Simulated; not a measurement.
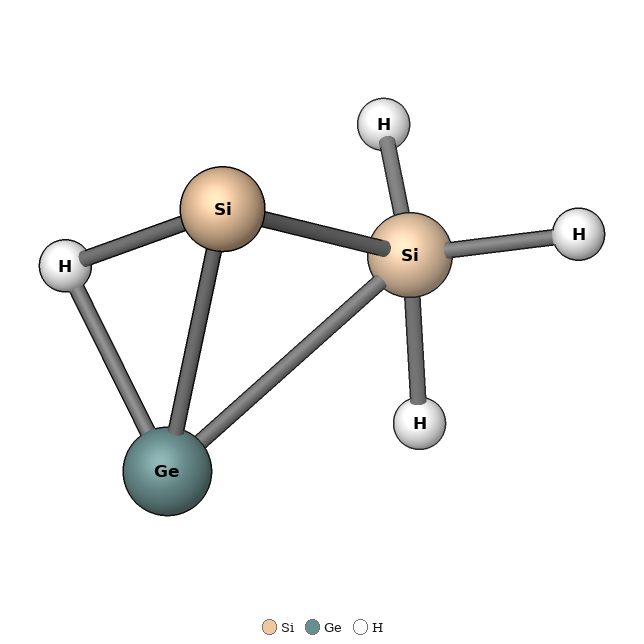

The computed structure is the end point of a PBE0-D4/def2-TZVP optimisation. No frequency run is at hand to confirm it as a minimum. Properties computed with RKS B3LYP-D4/def2-TZVPP.

What does the calculation give?

The species is GeH4Si2.
- dispersion correction: −33.9 kJ/mol

The B3LYP-D4/def2-TZVPP run behind this (7 atoms in its input) took 3.7 s (wall time) on 2 threads of Arm Neoverse V2. The host was shared with other jobs. The program was a development build.
